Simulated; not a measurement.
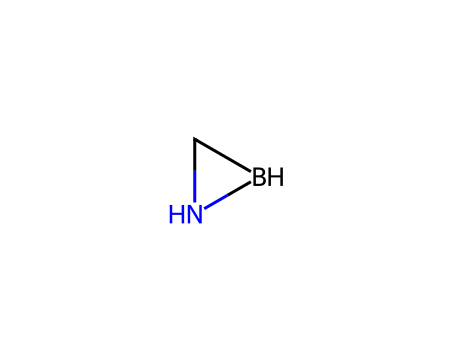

Figure made from data computed with an electronic-structure code.

### Transcribe the drawing into SMILES.

B1CN1

### Give the formula, hydrogens included.

CH4BN.

### An optimisation with PBE0-D4/def2-TZVP gave a structure of which point group?

Cs.

The PBE0-D4/def2-TZVP relaxation behind this (7 atoms in its input) needed 13 s (wall time) on 2 threads of Arm Neoverse V1. The host was shared with other jobs. The program was a development build.
